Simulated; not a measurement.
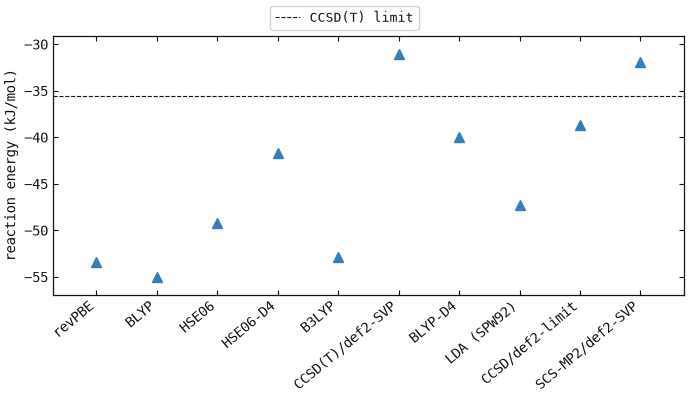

Electronic reaction energy of CH₅Cl₃SSiTi (C[SiH2][S][Ti]([Cl])([Cl])[Cl]) + BH₂Br (BBr) → TiBrCl₃ ([Cl][Ti]([Cl])([Cl])[Br]) + CH₇BSSi (BS[SiH2]C) (SMILES in brackets) at several levels (functionals in def2-TZVPP unless a basis is named), isolated molecules at PBE0-D4 triple-zeta geometries, minima by their frequencies, no zero-point or thermal terms. The line is frozen-core CCSD(T) at the basis limit (MP2 extrapolated from triple and quadruple zeta, plus CCSD(T) less MP2 in a smaller set). No dispersion term is added to revPBE, BLYP, HSE06 and B3LYP. The distance of CCSD(T)/def2-SVP and SCS-MP2/def2-SVP to the limit includes basis error.

**What range do the values span, the line included?**

From −55.0 kJ/mol (BLYP) to −31.0 kJ/mol (CCSD(T)/def2-SVP).

**Give the values.**

```csv
level,kJ/mol,less CCSD(T) limit
revPBE,−53.4,−17.9
BLYP,−55.0,−19.5
HSE06,−49.2,−13.7
HSE06-D4,−41.7,−6.1
B3LYP,−52.9,−17.4
CCSD(T)/def2-SVP,−31.0,4.5
BLYP-D4,−40.0,−4.5
LDA (SPW92),−47.3,−11.8
CCSD/def2-limit,−38.7,−3.2
SCS-MP2/def2-SVP,−31.9,3.6
CCSD(T) limit,−35.5,0.0
```

Known limits of this run: no scalar relativity up to krypton; outer-core shells are correlated without core-valence functions, which makes the correlated values less sure; one conformer of each flexible molecule.
